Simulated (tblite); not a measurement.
```xyz
21
charge 0, multiplicity 1
C    -2.9369   -0.2950   -0.4504
P    -1.1478   -0.0841   -0.8686
C    -0.7567    1.3535    0.2424
C     0.7486    1.4003    0.4972
P     1.6020    0.2478   -0.6819
N     3.1613    0.3542    0.0449
C     1.0913   -1.3300    0.1556
C    -0.4330   -1.3964    0.2341
H    -3.3126   -1.1889   -0.9452
H    -3.4909    0.5632   -0.8276
H    -3.0909   -0.3838    0.6247
H    -1.0946    2.2593   -0.2683
H    -1.3214    1.2676    1.1763
H     1.1472    2.4074    0.3478
H     1.0079    1.0889    1.5130
H     3.7722   -0.3682   -0.3282
H     3.5902    1.2497   -0.1748
H     1.4862   -2.1599   -0.4371
H     1.5637   -1.3661    1.1414
H    -0.8060   -2.3691   -0.0977
H    -0.7888   -1.2332    1.2568
```

Work out the structure from the coordinates.

Formula C₅H₁₃NP₂. Its SMILES string is `CP1CCP(N)CC1`. Independent rings (smallest set): 1 of 6 members. This geometry has C1 symmetry. Coordination: 5 C tetrahedral; 2 P trigonal pyramidal; 1 N trigonal pyramidal.

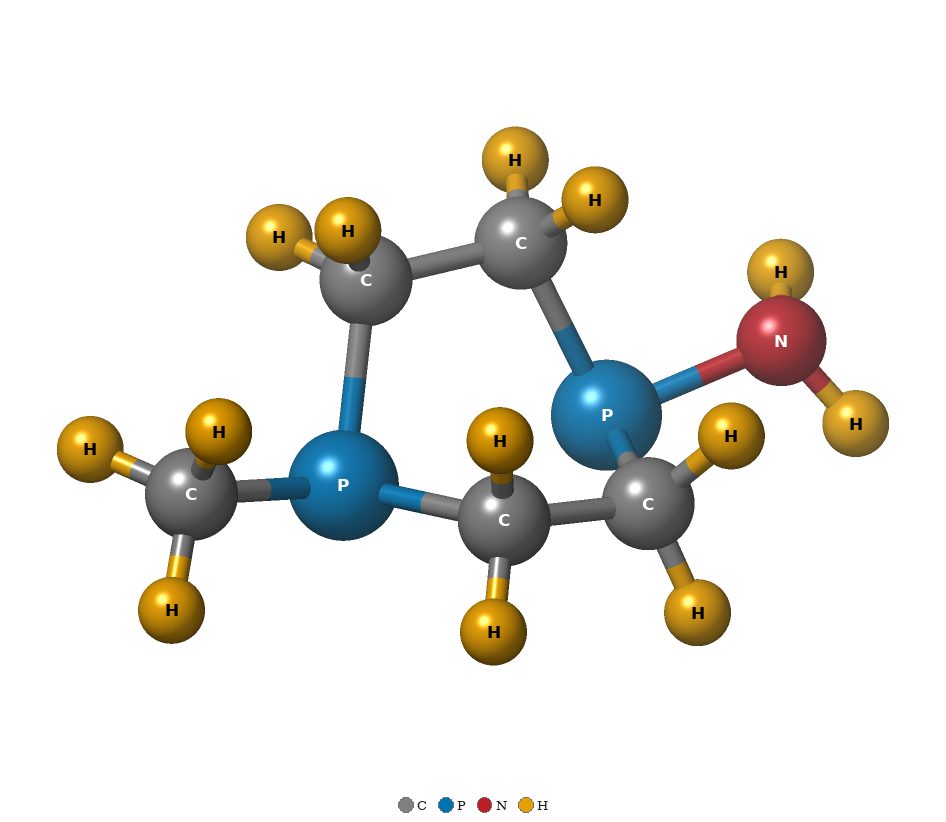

Figure made from data computed with tblite.
